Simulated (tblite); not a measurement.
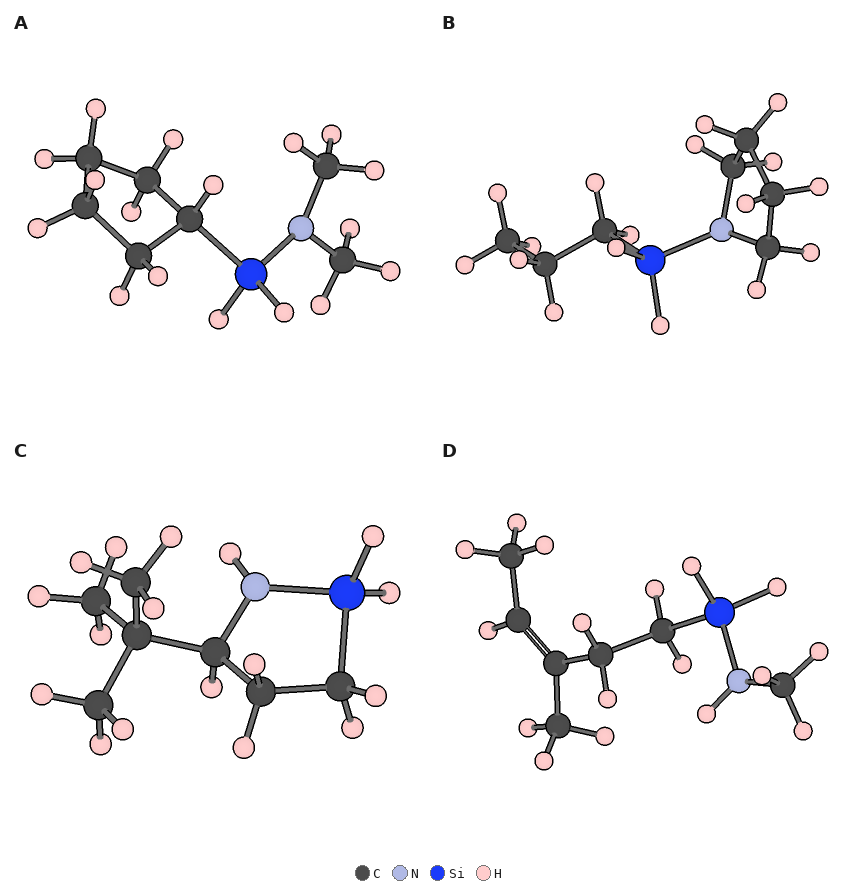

Source: calculation with tblite.

Question: Which panel belongs to which SMILES?
(1) CCC[SiH2]N1CCCC1
(2) C/C=C(/C)CC[SiH2]NC
(3) CN(C)[SiH2]C1CCCC1
(4) CC(C)(C)[C@@H]1CC[SiH2]N1

Answer: A is (3), B is (1), C is (4), D is (2).

Timing: 4 timed runs behind this (inputs of 26 atoms) took 2.3 s of wall time each, on one thread of Arm Neoverse N1. The hosts were shared, so the times are rough.
